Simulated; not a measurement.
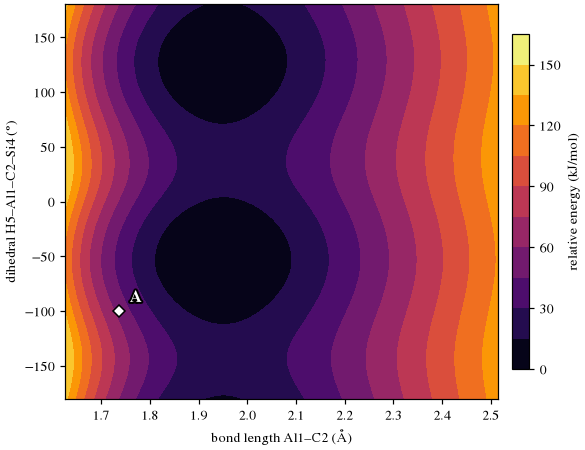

CH5AlOSi, SMILES [AlH2][CH]1O[SiH2]1. First axis: bond length Al1–C2. Second axis: dihedral H5–Al1–C2–Si4. Nothing is relaxed (all other coordinates rigid). The grid has 9 × 9 points. Energies are in kJ/mol, from the relaxed molecule at the same level. The calculation used RKS PBE0-D4/def2-TZVP.

In the figure: filled contours, the point A. Between grid points the surface is interpolated.

**Is A at rest? If not, where is it pushed?**

A, at bond length Al1–C2 = 1.737 Å, dihedral H5–Al1–C2–Si4 = −100°, is not a stationary point. The computed force is 490 kJ/mol for each Å towards larger values of bond length Al1–C2 and 0.5 kJ/mol for each degree towards larger values of dihedral H5–Al1–C2–Si4.

The run behind this (9 atoms in its input) needed 12 min on one thread of Arm Neoverse V1. The host was shared, so the time is rough. The program was a development build.
